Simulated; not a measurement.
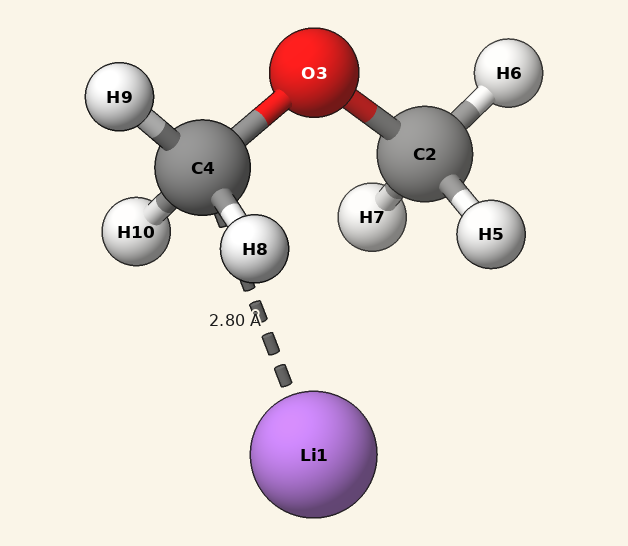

Two molecules or ions; the broken line marks their closest contact (measured against van der Waals radii). The species has charge +1 and is a spin singlet. The computed geometry is a stationary point of PBE0-D4/def2-TZVP, a saddle point of order 2. Program: an electronic-structure code.

Which two species are they?

Answer. Li and C2H6O (`COC.[Li+]`).

Give the counterpoise-corrected interaction energy (kJ/mol, monomers kept as in the pair) with CCSD(T)/CBS (MP2 limit from def2-TZVPPD and def2-QZVPPD plus CCSD(T) − MP2); RHF-MP2 (frozen core)/def2-QZVPPD; ωB97X-V/def2-TZVPPD; RHF/STO-3G; RHF-CCSD(T) (frozen core)/def2-TZVPPD.

```json
{"level": "CCSD(T)/CBS (MP2 limit from def2-TZVPPD and def2-QZVPPD plus CCSD(T) − MP2)", "interaction energy (kJ/mol)": "−38.7"}
{"level": "RHF-MP2 (frozen core)/def2-QZVPPD", "interaction energy (kJ/mol)": "−38.3"}
{"level": "ωB97X-V/def2-TZVPPD", "interaction energy (kJ/mol)": "−40.9"}
{"level": "RHF/STO-3G", "interaction energy (kJ/mol)": "−33.3"}
{"level": "RHF-CCSD(T) (frozen core)/def2-TZVPPD", "interaction energy (kJ/mol)": "−37.1"}
```

Run times: 12 of the runs behind this took 0.05 to 18 s of wall time each (median 2.5 s), on 4 threads of AMD EPYC 9R45. The hosts were shared with other jobs. The program was a development build.
